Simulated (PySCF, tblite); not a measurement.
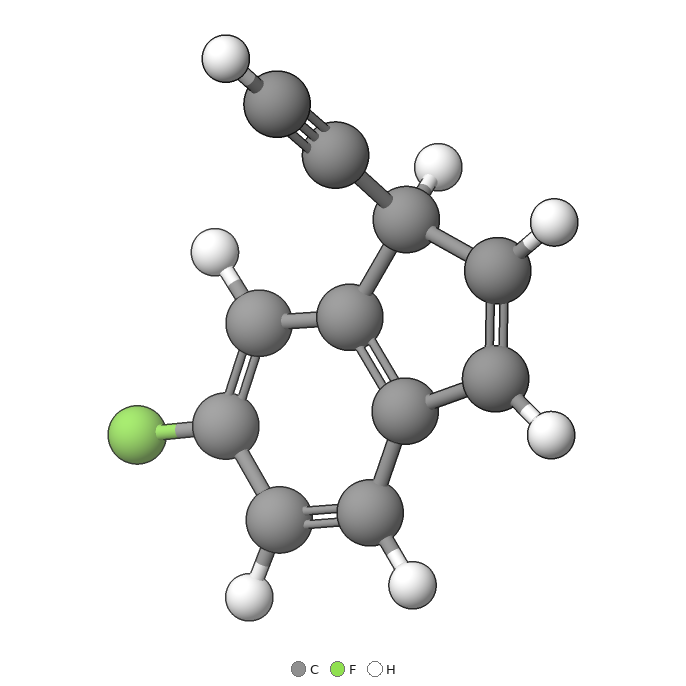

The picture shows a molecular structure as a ball-and-stick model. Double and triple bonds are drawn as two and three sticks.

Computed geometry: GFN2-xTB optimisation. A GFN2-xTB frequency run at this geometry shows a minimum.

> Count the atoms of each element.

C11H7F, 19 atoms: 11 carbon, 7 hydrogen and 1 fluorine.

> Describe its rings.

Independent rings (smallest set): 1 of 5 members, 1 of 6 members, 1 of them aromatic.

More results for the same structure follow; atom numbers are the same in all pictures, views and colours differ.

## Symmetry

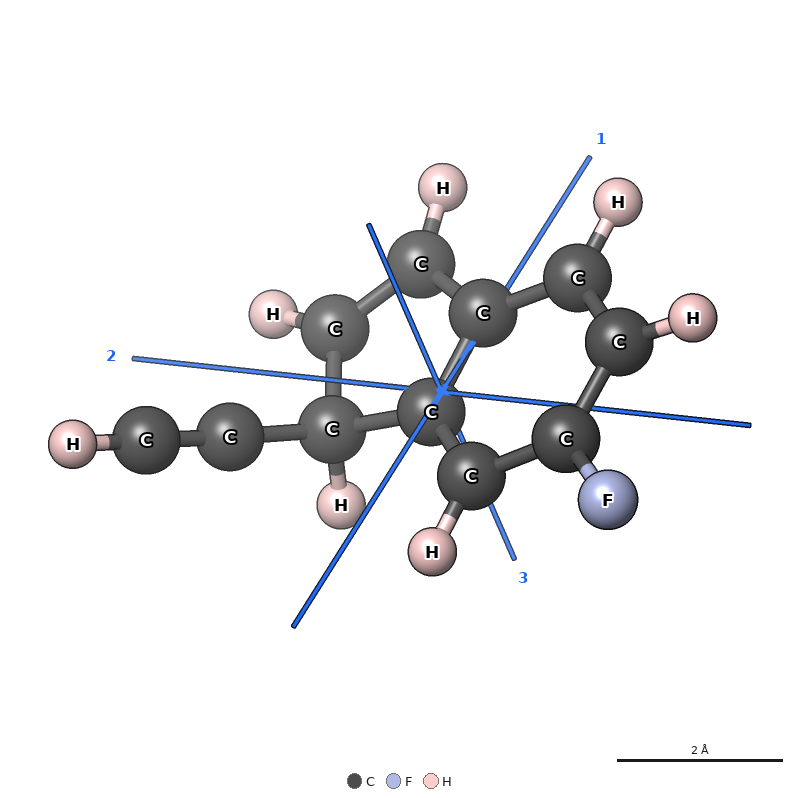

The three principal axes of inertia are drawn and numbered. Atoms fade into the background with distance from the viewer. A GFN2-xTB frequency run at this geometry shows a minimum. Masses are those of the most abundant isotopes; constants are for the rigid equilibrium geometry.

> Which line is the a axis (least moment of inertia), which b and which c?

a is line 2, b is line 1, c is line 3; the moments are 307, 670, 918 u Å².

> Classify the rotor and give the rotational constants (GHz).

An asymmetric top (C1): A = 1.65, B = 0.754, C = 0.550 GHz. Ray's parameter κ is −0.63, nearer the prolate limit.

## Ring current

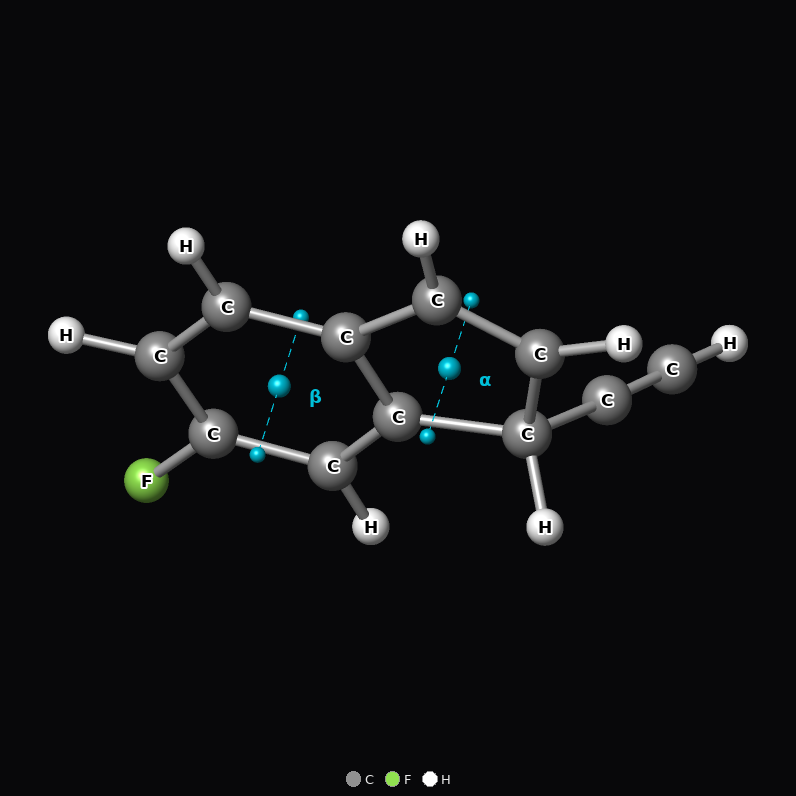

The small points mark where nucleus-independent chemical shifts (NICS) were computed: at the centre of each lettered ring and 1 Å above and below it. A GFN2-xTB frequency run at this geometry shows a minimum. Level of theory: GIAO PBE0/pcSseg-1 NMR shielding, non-relativistic, gas phase (PySCF 2.14.0).

Give NICS(0), NICS(1) and the out-of-plane component NICS(1)zz for each ring (means of the two sides).

| ring | members | NICS(0) | NICS(1) | NICS(1)zz |
| --- | --- | --- | --- | --- |
| α | C5 | −0.3 | −3.7 | −3.7 |
| β | C6 | −9.9 | −11.1 | −26.5 |

Values in ppm.

> What do the values say about the ring currents?

Ring α: weak, as in a non-aromatic ring. Ring β: diatropic, as in an aromatic ring. NICS is one index among several.

## NMR shielding

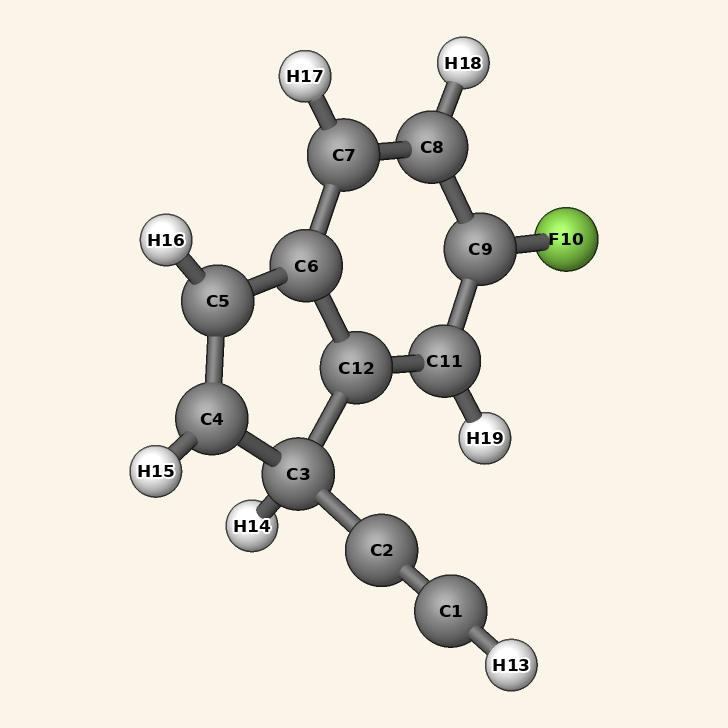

A GFN2-xTB frequency run at this geometry shows a minimum. Method: GIAO PBE0/pcSseg-1 NMR shielding, non-relativistic, gas phase (PySCF 2.14.0). Principal shieldings σ11 ≤ σ22 ≤ σ33, span Ω = σ33 − σ11, skew κ = 3(σiso − σ22)/Ω.

Give the shielding tensors of the F atoms.

| atom | σ11 | σ22 | σ33 | σiso | Ω | κ |
| --- | --- | --- | --- | --- | --- | --- |
| F10 | 213.1 | 302.3 | 354.8 | 290.1 | 141.7 | −0.26 |

Shieldings and span in ppm.

## Electronic properties

A GFN2-xTB frequency run at this geometry shows a minimum. Level of theory: PBE0/pcSseg-1, gas phase (PySCF 2.14.0).

> Estimate the HOMO–LUMO gap.

5.53 eV.

> What is the dipole moment?

1.76 D.

> Give the HOMO energy (Kohn–Sham orbital) at this level.

−6.53 eV.

Wall times with 19 atoms in the input: PBE0/pcSseg-1 NMR shielding in PySCF, 61 s, on one thread of Arm Neoverse V1. The hosts were shared with other jobs.
